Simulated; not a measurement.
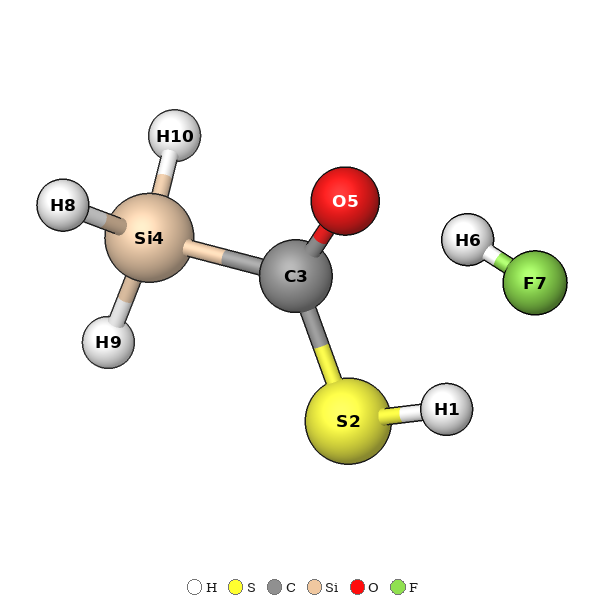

Atoms carry their numbers in the input. The computed structure is the end point of a PBE0-D4/def2-TZVP optimisation.

Which atoms are bonded, and how long are the bonds?

```csv
bond,length (Å)
H1–S2,1.354
S2–C3,1.754
C3–Si4,1.926
C3–O5,1.218
Si4–H8,1.481
Si4–H9,1.482
Si4–H10,1.481
H6–F7,0.952
```

Cost: the PBE0-D4/def2-TZVP run behind this (10 atoms in its input) took 39 s of wall time on 4 threads of Arm Neoverse V1. The host was shared with other jobs. The program was a development build.
